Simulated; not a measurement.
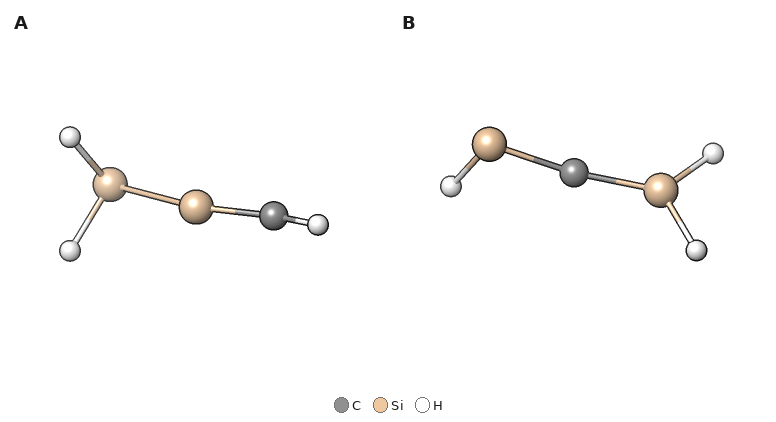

2 stationary structures of one formula. The species has charge −1 and is a spin singlet. Geometries: PBE0-D4/def2-TZVPD. Electronic energies: RHF-CCSD(T) (frozen core)/def2-TZVPPD, without zero-point energy. No frequency run is at hand to confirm each as a minimum.

### Which structure is the most stable?

B is lowest; A lies 9.1 kJ/mol above it (Cs).

Give E(B) − E(A) in kJ/mol at these levels too: B3LYP-D4/def2-TZVPPD; RHF-CCSD(T) (frozen core)/def2-TZVPPD; ωB97M-V/def2-TZVPPD; PBE-D4/def2-TZVPPD; r2SCAN-D4/def2-TZVPPD; PBE0-D4/def2-TZVPD; PBE0-D4/def2-TZVPPD.

```
                                level  E(B) − E(A) (kJ/mol)
                 B3LYP-D4/def2-TZVPPD                 −21.9
RHF-CCSD(T) (frozen core)/def2-TZVPPD                  −9.1
                  ωB97M-V/def2-TZVPPD                 −14.9
                   PBE-D4/def2-TZVPPD                 −10.0
                r2SCAN-D4/def2-TZVPPD                 −17.3
                   PBE0-D4/def2-TZVPD                 −12.4
                  PBE0-D4/def2-TZVPPD                 −11.8
```

Run times: 14 timed runs behind this (inputs of 6 atoms) needed 0.9 to 14 s of wall time each (median 1.6 s), on 2 threads of Intel Xeon 6975P-C. Of these: PBE-D4/def2-TZVPPD (2 runs), 0.9 to 1 s each; PBE0-D4/def2-TZVPD (2 runs), 11 to 14 s each. This isn't a like-for-like benchmark. The hosts were shared, so the times are rough. The program was a development build.
